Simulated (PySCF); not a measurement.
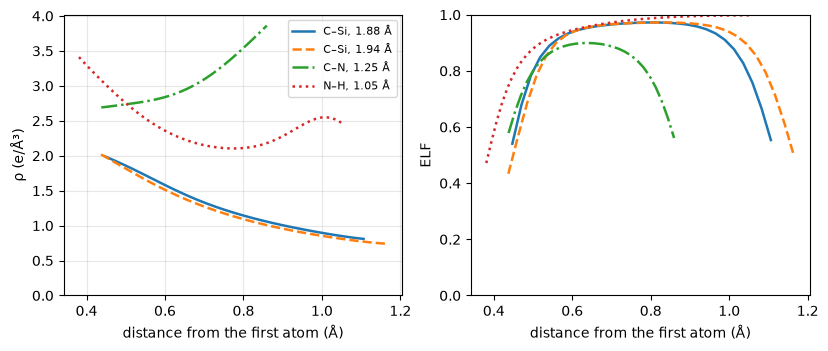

The picture shows: C3H8N2Si (SMILES [H]/N=C/[SiH2]/C=N/C). Total electron density and ELF along straight lines between neighbouring atoms. The curves leave out the atomic cores.

Geometry: GFN2-xTB, normal-mode sample at 300 K.

All numbers below come from PBE0/pcSseg-1, SCF density, gas phase, non-relativistic (PySCF 2.14.0).

```xyz
14

C    -2.5463    0.1805    0.6614
N    -1.1573   -0.0268    0.2185
C    -0.4413    0.9811   -0.0742
Si    1.3470    0.7058   -0.5949
C     1.7935   -1.1794   -0.4536
N     2.8060   -1.4290    0.2360
H    -2.6225   -0.6129    1.4902
H    -2.8660    1.2186    0.9568
H    -3.1790   -0.0964   -0.2303
H    -0.7517    2.0312    0.0504
H     2.4103    1.0490    0.5231
H     1.4793    1.1869   -1.9660
H     1.1173   -1.9440   -1.0350
H     3.1129   -2.4323    0.2904
```

**What can be read from the curves?**

C–Si (1.88 Å): the density is about 0.96 e/Å³ at the midpoint; the ELF peaks at about 1 between the atoms (localised, covalent bonding).
C–Si (1.94 Å): the density is about 0.88 e/Å³ at the midpoint; the ELF peaks at about 1 between the atoms: a covalent bond.
C–N (1.25 Å): ρ is about 2.9 e/Å³ halfway; the ELF peaks at about 0.90 between the atoms (a multiple bond).
N–H (1.05 Å): ρ is about 2.6 e/Å³ halfway; the ELF climbs to about 1 towards the hydrogen, as it does in any bond to H (a covalent bond by its length).

Cost: the PBE0/pcSseg-1 NMR shielding run behind this (14 atoms in its input) took 28 s on one thread of Arm Neoverse V1, with a peak memory of 0.7 GiB. The host was shared with other jobs, which can slow a run.
